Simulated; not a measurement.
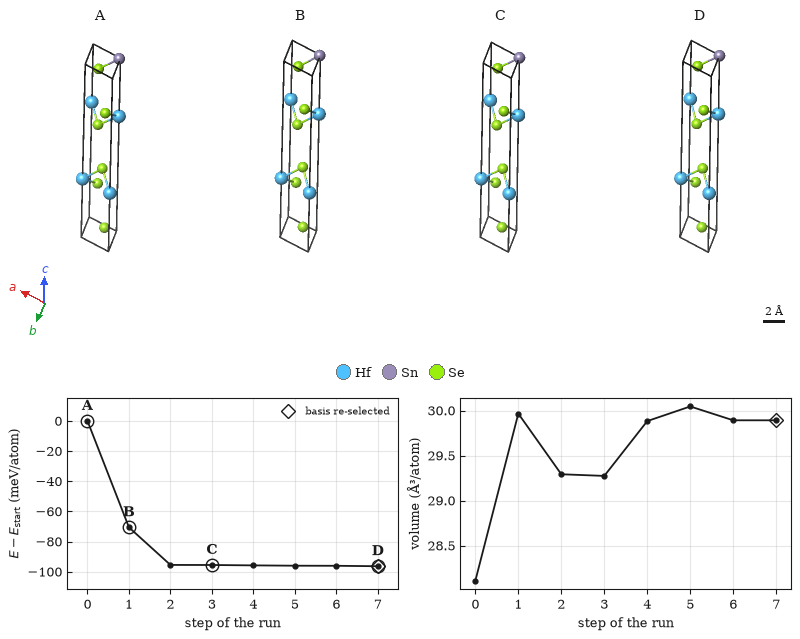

Frames of a relaxation of crystalline Hf2SnSe6 (a generated structure, set up in P1) (coarse preliminary run), marked on the history of the run. A ball-and-stick model of the cell of the calculation, seen from a free direction.

These are results of DFT PBE, scalar-relativistic, plane waves, PAW, not measurements. Set-up: plane-wave cutoff 420 eV; k-point mesh 6 × 6 × 1; occupations gaussian; smearing width 0.1 eV; no spin polarisation; cell and atoms relaxed; force threshold 0.025 eV/Å; at most 60 steps.

**What happens along the run?**

A Se atom moves most relative to the cell: 0.23 Å along [3 1 0]. By element the largest moves are Se 0.23 Å, Sn 0.15 Å, Hf 0.05 Å. Cell: a 3.706 → 3.812 Å (+2.9 %), b 3.739 → 3.812 Å (+2.0 %), c 21.188 → 21.376 Å (+0.9 %), α 88.6° → 89.6°, β 91.5° → 90.2°, γ 120.5° → 120.0°. Volume +6.3 %. Some distances before and after: Se–Sn 2.987 → 2.729 Å, Hf–Se 2.442 → 2.697 Å, Hf–Se 2.510 → 2.697 Å, Se–Sn 2.546 → 2.729 Å. Among the angles between lasting bonds that change: Se–Sn–Se 100.9° → 91.4°, Se–Sn–Se 171.4° → 180.0°, Se–Sn–Se 98.5° → 91.4°. The space group stays P1 (No. 1). The energy falls by 96.3 meV per atom in 6 accepted moves (7 points after the start). The largest force component goes from 1.9 to 0.0055 eV/Å. The pressure goes from 6.32 to −0.03 GPa. The SCF was repeated once at an unchanged geometry on a basis and grid sized afresh for the cell, which shifted the energy by 0.3 meV per atom at most. From step 0 to 1: a Se atom moves most (0.20 Å), volume +6.6 %, energy −70.6 meV per atom. From step 1 to 3: a Se atom moves most (0.12 Å), volume −2.3 %, energy −25.0 meV per atom. From step 3 to 7: a Se atom moves most (0.05 Å), volume +2.1 %, energy −0.8 meV per atom.

| step | E − E(0), meV/atom | largest force component, eV/Å | pressure, GPa | volume, Å³/atom | note |
| --- | --- | --- | --- | --- | --- |
| 0 | 0.00 | 1.8693 | 6.32 | 28.110 |  |
| 1 | -70.56 | 0.9355 | -2.43 | 29.967 |  |
| 2 | -95.47 | 0.0332 | 0.33 | 29.293 |  |
| 3 | -95.52 | 0.0308 | 0.32 | 29.275 |  |
| 4 | -95.77 | 0.0742 | -0.13 | 29.883 |  |
| 5 | -95.98 | 0.0050 | -0.02 | 30.046 |  |
| 6 | -96.04 | 0.0055 | -0.03 | 29.892 |  |
| 7 | -96.33 | 0.0055 | -0.03 | 29.892 | same geometry, new basis |

Limits of the set-up: layers or molecules are held without a dispersion correction, so their spacing is unreliable.

Run time: the PBE cell relaxation behind this (9 atoms in its input) took 69 s of wall time on 4 threads of Intel Xeon 6975P-C (Granite Rapids), with a peak memory of 1.2 GiB. Launch command: `dft run input.yaml --threads 4 --pin off --max-ram 8192MiB --backend cpu --events-out ev --progress --plain --runs-dir out`. The host was shared with other jobs. The program was a development build.
